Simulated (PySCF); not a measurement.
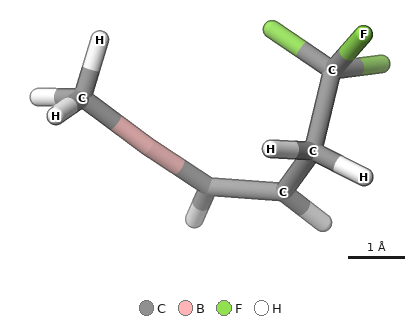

The input geometry (stick view, seen at a tilt). Bond lengths as drawn: B–C 1.43 to 1.53 Å, C–C 1.39 to 1.52 Å, C–F 1.34 to 1.35 Å and C–H 1.08 to 1.09 Å.

## C5H7BF3: EPR calculation

- system: C5H7BF3, multiplicity 2
- method: UKS B3LYP, pcH-1 on B C F H, non-relativistic, mean-field spin-orbit, GIAO (PySCF 2.14.0)

It belongs to a series of runs on one base structure; here: H removed from B.

The input:
```
{"job": {"kind": "epr", "basis": "pcH-1"}, "charge": 0, "multiplicity": 2}
C      2.487719    -1.064594    -0.453943
B      1.568403     0.158282    -0.357523
C      0.685112     1.281198    -0.439718
C     -0.568965     1.491954     0.114757
C     -1.243939     0.447341     0.943853
C     -1.953919    -0.590211     0.084261
F     -1.106296    -1.311982    -0.669314
F     -2.634401    -1.485486     0.829853
F     -2.845865    -0.050574    -0.757156
H      3.047039    -1.292062     0.454730
H      3.218985    -0.905390    -1.247823
H      1.924531    -1.957505    -0.727863
H      1.061136     2.118586    -1.024290
H     -1.126581     2.386399    -0.101052
H     -0.516693    -0.103209     1.548784
H     -2.003865     0.886198     1.593483
```

The first line tells a small driver script what to run in PySCF; the rest is the geometry in Å.

Command:
```bash
OMP_NUM_THREADS=1 python <driver script> task.json out
```

What the program printed:
```
UKS, coarse grid
  cycle   1  E = -518.90089860  |g| = 7.26e-01
  cycle   2  E = -518.68541174  |g| = 1.11e+00
  cycle   3  E = -519.09202178  |g| = 7.45e-02
  cycle   4  E = -519.09403329  |g| = 4.33e-02
  cycle   5  E = -519.09496264  |g| = 1.09e-02
  cycle   6  E = -519.09503065  |g| = 6.23e-03
  cycle   7  E = -519.09506224  |g| = 1.59e-03
  cycle   8  E = -519.09506655  |g| = 6.87e-04
UKS, final grid
  cycle   1  E = -519.09503963  |g| = 7.30e-04
  cycle   2  E = -519.09503939  |g| = 1.01e-03
  cycle   3  E = -519.09503989  |g| = 1.60e-04
  cycle   4  E = -519.09503991  |g| = 3.74e-05
  cycle   5  E = -519.09503991  |g| = 3.11e-05
  cycle   6  E = -519.09503991  |g| = 6.12e-06
E = -519.09503991 Eh   <S^2> = 0.7677 (exact 0.7500)
g shifts (ppm)      1          2          3
  rmc          -120       -120       -120
  gc              5         31         22
  oz_so         -27        -21        474
  total        -141       -110        377
hyperfine (MHz)  atom isotope    a_iso     a_fc   dipolar eigenvalues
    0   13C     -17.48     -17.48     -0.89     -0.09      0.98
    1   11B      39.65      39.65    -30.66    -29.14     59.79
    2   13C     -43.21     -43.21    -17.27      5.87     11.40
    3   13C      60.87      60.87    -52.35    -50.62    102.97
    4   13C     -21.45     -21.45     -0.92     -0.48      1.40
    5   13C      60.16      60.16     -3.33     -2.94      6.28
    6   19F       8.52       8.52     -4.44     -3.41      7.84
    7   19F      12.28      12.28     -9.64     -8.99     18.63
    8   19F       6.86       6.86     -4.25     -2.71      6.96
    9    1H      68.55      68.55     -2.72     -2.15      4.87
   10    1H      10.14      10.14     -2.54     -1.90      4.44
   11    1H      30.04      30.04     -2.39     -1.98      4.37
   12    1H       6.94       6.94     -4.20     -0.49      4.69
   13    1H     -43.21     -43.21    -25.20      0.03     25.17
   14    1H      24.46      24.46     -3.62     -1.37      4.99
   15    1H      17.43      17.43     -3.53     -2.66      6.19
```

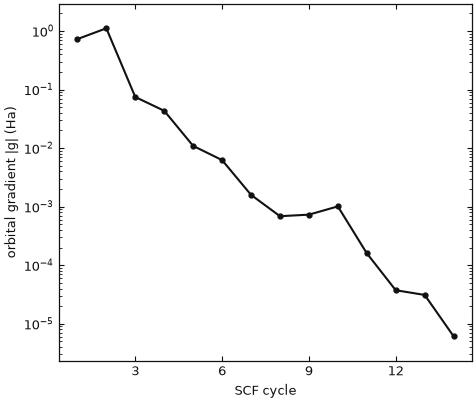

Convergence of the self-consistent field: orbital gradient |g| against the SCF cycle. All cycles printed in the log are drawn one after another.

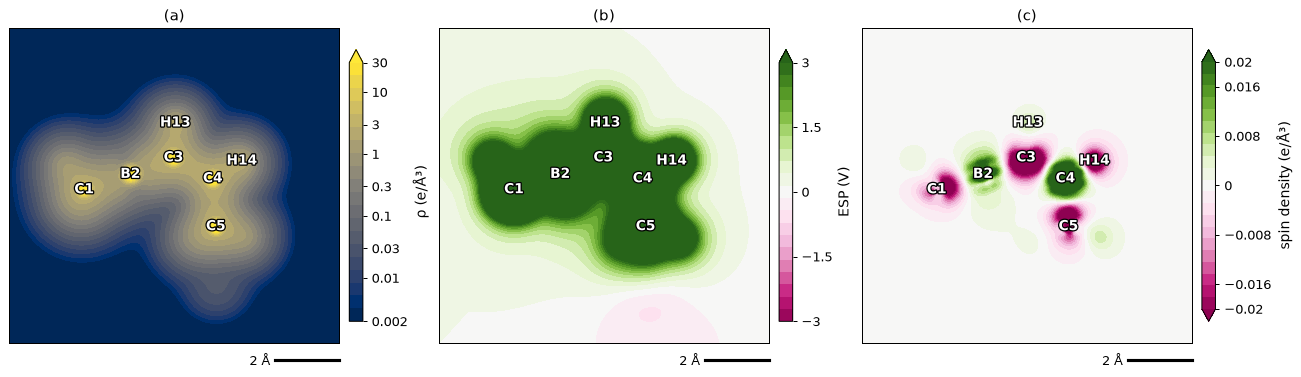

(a) total electron density; (b) electrostatic potential; (c) spin density on the plane of atoms C3, C4 and C5. The section cuts through C, B and H sites. C–C (1.39 Å): ρ at the midpoint is about 2 e/Å³. C–H (1.08 Å): ρ at the midpoint is about 2 e/Å³. C–C (1.49 Å): ρ is about 1.7 e/Å³ halfway. C–B (1.53 Å): ρ is about 1.5 e/Å³ halfway. The unpaired spin (1 electron) lies mostly on C4 (about 0.4) and B2 (about 0.4), in electrons by Hirshfeld's partition.

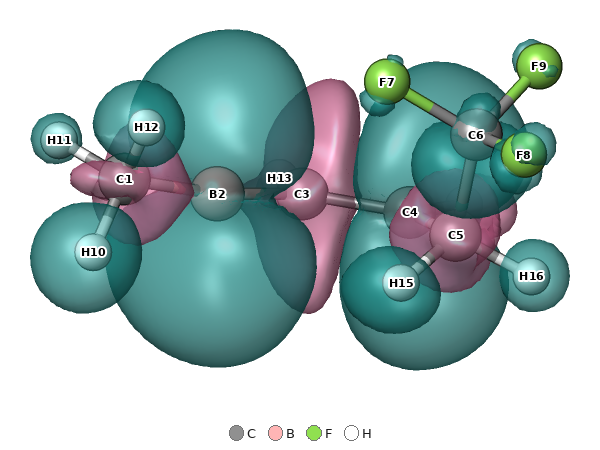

Isosurfaces of the spin density (α minus β) at +0.004 (teal) and −0.004 e/Å³ (pink), seen from the side. The unpaired spin (1 electron) lies mostly on C4 (about 0.4) and B2 (about 0.4), in electrons by Hirshfeld's partition.

Results in brief:

```tsv
quantity	value
outcome	converged
total energy	−519.095040 hartree
⟨S²⟩	0.768
isotropic g	2.0024
hardware	1 CPU thread, shared host
wall time	80 s
peak memory	0.98 GiB
```

Hardware used: one thread of Arm Neoverse V2. The machine was shared with other jobs.
